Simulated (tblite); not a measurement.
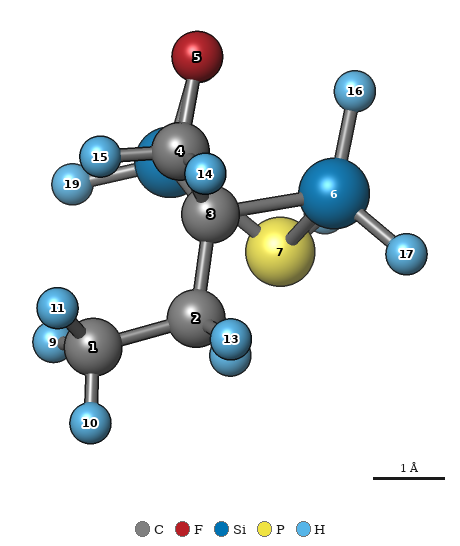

Figure 1. The input geometry (ball-and-stick view, seen at a tilt; atoms are numbered from 1 in the order of the input).

**Geometry relaxation of C4H12FPSi2 (part 1 of 2)**

The run: geometry relaxation of C4H12FPSi2. Method and program: GFN2-xTB geometry optimisation, gas phase (tblite 0.8.0).

It belongs to a series of runs on one base structure; here: ring closed by a new Si-C bond.

### Input
```
{"job": {"kind": "relax", "xc": "GFN2-xTB", "basis": "xTB"}, "charge": 0, "multiplicity": 1}
C      2.086800    -0.904400     0.446000
C      1.095000    -0.440100    -0.608200
C     -0.017700     0.395100    -0.064900
C      0.336000     1.686800     0.605400
F     -0.777100     2.364700     1.064800
Si    -1.373500     0.498700    -1.371100
P     -1.775500    -1.634900    -0.886700
Si    -1.283800    -0.510300     0.965400
H      1.645000    -1.732900     1.079100
H      2.939400    -1.384900    -0.061400
H      2.472600    -0.085300     1.058700
H      0.674400    -1.278400    -1.184500
H      1.689600     0.216400    -1.282900
H      1.029100     2.326900     0.034600
H      0.908400     1.418000     1.546500
H     -2.457400     1.395800    -0.928500
H     -0.911300     0.637100    -2.734000
H     -3.147800    -2.034700    -1.044400
H     -0.718600    -1.290100     2.056200
H     -2.418700     0.367400     1.306800
```

The first line tells a small driver script what to run in tblite; the rest is the geometry in Å.

Launched with:
```bash
OMP_NUM_THREADS=1 python <driver script> task.json out
```

### What the program printed
```
step      E/eV     max force
  0    -689.67508    2.198
  1    -689.93161    1.050
  2    -690.05559    0.720
  3    -690.13209    0.528
  4    -690.19219    0.453
  5    -690.22161    0.394
  6    -690.25407    0.427
  7    -690.29364    0.478
  8    -690.33583    0.538
  9    -690.36920    0.422
 10    -690.38789    0.295
 11    -690.39881    0.262
 12    -690.41115    0.289
 13    -690.42212    0.255
 14    -690.43164    0.251
 15    -690.44256    0.307
 16    -690.45680    0.366
 17    -690.47116    0.303
 18    -690.48277    0.220
 19    -690.49211    0.233
 20    -690.50085    0.251
 21    -690.50985    0.217
 22    -690.51796    0.191
 23    -690.52445    0.147
 24    -690.53014    0.200
 25    -690.53561    0.205
 26    -690.54055    0.178
 27    -690.54455    0.151
 28    -690.54791    0.138
 29    -690.55124    0.184
 30    -690.55497    0.189
 31    -690.55925    0.177
 32    -690.56363    0.184
 33    -690.56735    0.154
 34    -690.57037    0.107
 35    -690.57332    0.128
 36    -690.57673    0.147
 37    -690.58052    0.201
 38    -690.58417    0.162
 39    -690.58709    0.123
 40    -690.58906    0.140
 41    -690.59095    0.110
 42    -690.59325    0.098
 43    -690.59493    0.081
 44    -690.59631    0.076
 45    -690.59743    0.099
 46    -690.59877    0.120
 47    -690.60045    0.114
 48    -690.60216    0.086
 49    -690.60370    0.093
 50    -690.60527    0.104
 51    -690.60721    0.120
 52    -690.60945    0.157
 53    -690.61184    0.124
 54    -690.61401    0.113
 55    -690.61602    0.106
 56    -690.61816    0.118
 57    -690.62036    0.105
 58    -690.62147    0.111
 59    -690.62229    0.078
 60    -690.62303    0.071
 61    -690.62380    0.053
 62    -690.62427    0.057
 63    -690.62465    0.064
 64    -690.62514    0.057
 65    -690.62563    0.044
 66    -690.62602    0.047
 67    -690.62632    0.041
 68    -690.62659    0.032
 69    -690.62684    0.042
 70    -690.62703    0.029
 71    -690.62719    0.030
 72    -690.62734    0.029
 73    -690.62753    0.025
 74    -690.62770    0.033
 75    -690.62795    0.042
 76    -690.62819    0.042
 77    -690.62844    0.037
 78    -690.62865    0.031
 79    -690.62880    0.026
 80    -690.62890    0.023
 81    -690.62900    0.027
 82    -690.62909    0.023
 83    -690.62920    0.017
 84    -690.62926    0.016
 85    -690.62934    0.018
 86    -690.62942    0.021
 87    -690.62953    0.022
 88    -690.62961    0.016
 89    -690.62966    0.015
 90    -690.62970    0.017
 91    -690.62974    0.016
 92    -690.62979    0.014
 93    -690.62983    0.014
 94    -690.62987    0.012
 95    -690.62989    0.013
 96    -690.62992    0.013
 97    -690.62996    0.014
 98    -690.62999    0.016
 99    -690.63004    0.018
100    -690.63009    0.019
101    -690.63015    0.021
102    -690.63021    0.023
103    -690.63026    0.019
104    -690.63029    0.013
105    -690.63034    0.014
106    -690.63040    0.017
107    -690.63048    0.023
108    -690.63054    0.023
109    -690.63059    0.015
110    -690.63063    0.014
111    -690.63067    0.015
112    -690.63073    0.016
113    -690.63078    0.018
114    -690.63084    0.018
115    -690.63090    0.019
116    -690.63097    0.019
117    -690.63105    0.020
118    -690.63116    0.027
119    -690.63128    0.026
120    -690.63140    0.027
121    -690.63149    0.035
122    -690.63158    0.050
123    -690.63174    0.026
124    -690.63197    0.020
125    -690.63215    0.023
126    -690.63227    0.026
127    -690.63239    0.027
128    -690.63255    0.025
129    -690.63267    0.027
130    -690.63277    0.021
131    -690.63287    0.018
132    -690.63298    0.019
133    -690.63308    0.020
134    -690.63317    0.019
135    -690.63322    0.016
136    -690.63328    0.017
137    -690.63335    0.023
138    -690.63344    0.025
139    -690.63351    0.028
140    -690.63356    0.018
141    -690.63359    0.024
142    -690.63362    0.015
143    -690.63364    0.009
```

### Trajectory as extended XYZ (Å, eV, eV/Å), 11 of the 144 frames kept, from step=0 to step=143
```
20
Properties=species:S:1:pos:R:3:forces:R:3 step=0 energy=-689.67508
C     2.0868   -0.9044    0.4460    0.1050  -1.6870   0.3290
C     1.0950   -0.4401   -0.6082    1.1950   0.8220  -0.1640
C    -0.0177    0.3951   -0.0649   -0.9740   0.8170  -0.0630
C     0.3360    1.6868    0.6054    1.5890  -0.4530   1.4490
F    -0.7771    2.3647    1.0648    0.4760   0.0110  -0.6140
Si   -1.3735    0.4987   -1.3711   -0.9220   0.4540  -1.2200
P    -1.7755   -1.6349   -0.8867   -0.7090  -1.0680  -0.5200
Si   -1.2838   -0.5103    0.9654   -0.8960  -1.1060   1.3790
H     1.6450   -1.7329    1.0791    0.3570   1.1480  -0.4060
H     2.9394   -1.3849   -0.0614   -0.1730   0.2790   0.1850
H     2.4726   -0.0853    1.0587   -0.2400  -0.2950  -0.0930
H     0.6744   -1.2784   -1.1845    0.3220   0.1710   0.2450
H     1.6896    0.2164   -1.2829   -0.3210  -0.3880  -0.1090
H     1.0291    2.3269    0.0346   -0.6710   0.2330  -0.1250
H     0.9084    1.4180    1.5465   -0.4030   0.4040  -0.5020
H    -2.4574    1.3958   -0.9285    0.2320   0.0440  -0.3360
H    -0.9113    0.6371   -2.7340    0.0780   0.1860  -0.3200
H    -3.1478   -2.0347   -1.0444    0.7580   0.6930   0.3630
H    -0.7186   -1.2901    2.0562   -0.0730  -0.0680   0.1940
H    -2.4187    0.3674    1.3068    0.2690  -0.1970   0.3270
20
Properties=species:S:1:pos:R:3:forces:R:3 step=14 energy=-690.43164
C     2.0924   -0.9082    0.4602    0.0420  -0.0150   0.0650
C     1.1146   -0.3697   -0.5758    0.1130  -0.0820  -0.0840
C    -0.0959    0.3925   -0.0424    0.1000  -0.0800   0.0910
C     0.3573    1.6725    0.6158   -0.0300   0.0110   0.0560
F    -0.7204    2.4373    0.9999   -0.0730   0.0730  -0.0830
Si   -1.3755    0.4652   -1.4923   -0.0380   0.0130   0.0290
P    -1.7982   -1.6914   -0.9534   -0.0800  -0.1330  -0.0600
Si   -1.2680   -0.7209    1.0098    0.0270   0.0490   0.1080
H     1.5994   -1.6464    1.0888    0.0220   0.0320   0.0370
H     2.9299   -1.3927   -0.0398   -0.0430  -0.0080  -0.0040
H     2.4965   -0.1232    1.0904    0.0010   0.0870   0.0540
H     0.7591   -1.2349   -1.1391   -0.0940  -0.0830  -0.1240
H     1.6447    0.2707   -1.2863    0.1090   0.0640   0.0160
H     0.9604    2.2876   -0.0664   -0.0420   0.0240   0.0920
H     0.9102    1.4742    1.5439    0.0540   0.0440  -0.1170
H    -2.4370    1.4177   -1.2096   -0.1410   0.0960   0.0580
H    -0.9001    0.7192   -2.8472    0.1750  -0.0760  -0.0650
H    -3.1712   -1.6982   -0.8640   -0.1210   0.0870   0.0280
H    -0.7691   -1.4648    2.1660    0.1410  -0.1610  -0.1310
H    -2.3342    0.1242    1.5384   -0.1230   0.0580   0.0340
20
Properties=species:S:1:pos:R:3:forces:R:3 step=29 energy=-690.55124
C     2.1041   -0.8871    0.5041   -0.0140   0.0760  -0.0500
C     1.1474   -0.3667   -0.5640   -0.1000   0.0240  -0.0150
C    -0.0950    0.3646   -0.0367   -0.0450  -0.0720   0.0380
C     0.3088    1.6904    0.5776   -0.0610  -0.0510  -0.0390
F    -0.7957    2.4475    0.9032   -0.0750  -0.0680  -0.0180
Si   -1.3657    0.4515   -1.4995   -0.0100  -0.0850   0.0020
P    -2.0381   -1.6441   -0.9476    0.0510   0.1580   0.0790
Si   -1.2394   -0.8003    1.0000    0.0140  -0.0290  -0.0270
H     1.6002   -1.5802    1.1724    0.0210   0.0330  -0.0140
H     2.9312   -1.4117    0.0323    0.0230  -0.0020  -0.0100
H     2.5118   -0.0682    1.0887    0.0310   0.0220   0.0620
H     0.8177   -1.2174   -1.1708   -0.0290  -0.0140   0.0400
H     1.6844    0.3145   -1.2344    0.0540  -0.0520   0.0330
H     0.8815    2.2884   -0.1427    0.0480   0.0210   0.0680
H     0.8725    1.5779    1.5113    0.0190  -0.0280  -0.0570
H    -2.4191    1.4459   -1.3251    0.0610   0.0660  -0.0100
H    -0.6825    0.5781   -2.7855   -0.0330   0.0000  -0.0800
H    -3.3707   -1.3662   -0.7164   -0.0040   0.0040  -0.0330
H    -0.6094   -1.7681    1.8969   -0.0020  -0.0310   0.0050
H    -2.2494   -0.0383    1.7331    0.0510   0.0270   0.0260
20
Properties=species:S:1:pos:R:3:forces:R:3 step=43 energy=-690.59493
C     2.1319   -0.8346    0.5344    0.0300  -0.0140   0.0220
C     1.1611   -0.3874   -0.5541    0.0390   0.0020   0.0220
C    -0.1004    0.3213   -0.0600   -0.0030   0.0030  -0.0550
C     0.2351    1.6590    0.5623   -0.0010  -0.0070   0.0110
F    -0.9210    2.3486    0.8651   -0.0040  -0.0210   0.0190
Si   -1.3501    0.4431   -1.5392    0.0370   0.0670  -0.0280
P    -2.1918   -1.5526   -0.9210   -0.0360  -0.0290  -0.0020
Si   -1.2203   -0.8464    0.9963   -0.0300  -0.0540   0.0240
H     1.6520   -1.5098    1.2365   -0.0320   0.0070   0.0040
H     2.9646   -1.3667    0.0802    0.0470   0.0310   0.0010
H     2.5285    0.0095    1.0931    0.0010   0.0350  -0.0440
H     0.8538   -1.2732   -1.1224    0.0040   0.0350   0.0230
H     1.6948    0.2762   -1.2436   -0.0180  -0.0200  -0.0190
H     0.7936    2.2980   -0.1333    0.0300  -0.0190   0.0290
H     0.7818    1.5653    1.5063    0.0280   0.0010   0.0040
H    -2.2400    1.5951   -1.4226   -0.0100  -0.0240   0.0010
H    -0.6828    0.4498   -2.8442   -0.0110  -0.0300   0.0030
H    -3.4882   -1.1562   -0.6760   -0.0350   0.0250   0.0320
H    -0.5638   -1.9474    1.7078   -0.0270   0.0280  -0.0040
H    -2.0438   -0.0809    1.9313   -0.0090  -0.0160  -0.0440
20
Properties=species:S:1:pos:R:3:forces:R:3 step=57 energy=-690.62036
C     2.1919   -0.7221    0.5709   -0.0150  -0.0100  -0.0180
C     1.2060   -0.4104   -0.5542    0.0120   0.0020   0.0110
C    -0.0956    0.2549   -0.1050    0.0250  -0.0250   0.0990
C     0.1848    1.5822    0.5736   -0.0190  -0.0080   0.0200
F    -1.0077    2.2056    0.8792   -0.0040   0.0560  -0.0080
Si   -1.3348    0.4267   -1.5901   -0.0260  -0.0760   0.0310
P    -2.4712   -1.3959   -0.8898   -0.0380   0.0100   0.0000
Si   -1.2288   -0.9306    0.9379   -0.0110   0.0590  -0.0100
H     1.7293   -1.3502    1.3283   -0.0040   0.0060  -0.0150
H     3.0536   -1.2507    0.1667   -0.0240   0.0100   0.0180
H     2.5506    0.1844    1.0541   -0.0180  -0.0040  -0.0640
H     0.9468   -1.3435   -1.0645    0.0270  -0.0020   0.0260
H     1.7069    0.2288   -1.2891   -0.0120   0.0280   0.0090
H     0.7367    2.2722   -0.0791   -0.0270  -0.0480   0.0210
H     0.7117    1.4771    1.5291    0.0050  -0.0380  -0.0450
H    -2.0755    1.6807   -1.5685   -0.0080   0.0440  -0.0090
H    -0.6885    0.2134   -2.8844    0.0260   0.0090  -0.0420
H    -3.6388   -0.7663   -0.4986    0.0790   0.0080  -0.0090
H    -0.5796   -2.1319    1.4625    0.0260  -0.0200   0.0010
H    -1.9031   -0.2136    2.0180    0.0050  -0.0040  -0.0150
```

Run time: a run of the GFN2-xTB geometry optimisation behind this (20 atoms in its input) needed 2.4 s (wall time) on one thread of Arm Neoverse N1, with a peak memory of 0.18 GiB. The host was shared with other jobs.
